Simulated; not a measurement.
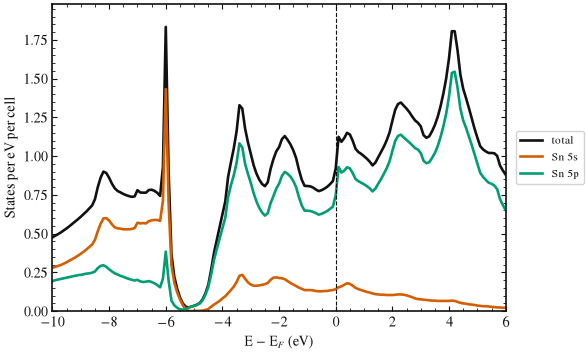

Density of states. Energies are counted from the Fermi level. The partial curves are projected on Löwdin-orthogonalised atomic shells.

Calculation on Sn, space group P6_3/mmc (No. 194), 2 atoms in the cell, hcp type.

Method: DFT HSE06, scalar-relativistic, plane waves, PAW, no spin polarisation, 8×8×4 k mesh, 600 eV cutoff, Gaussian smearing of 0.05 eV.

**What is the density of states at the Fermi level?**

It is a metal. The density of states at the Fermi level is about 0.96 per eV and cell (mean within 0.25 eV), or 0.48 per atom.

**What carries the states at the Fermi level?**

By projected weight, the states within 0.3 eV of the Fermi level are Sn 5p (85 %) and Sn 5s (15 %).

The HSE06 single point behind this (2 atoms in its input) took 7.4 min of wall time on 4 threads (processor not recorded). The program was a development build.
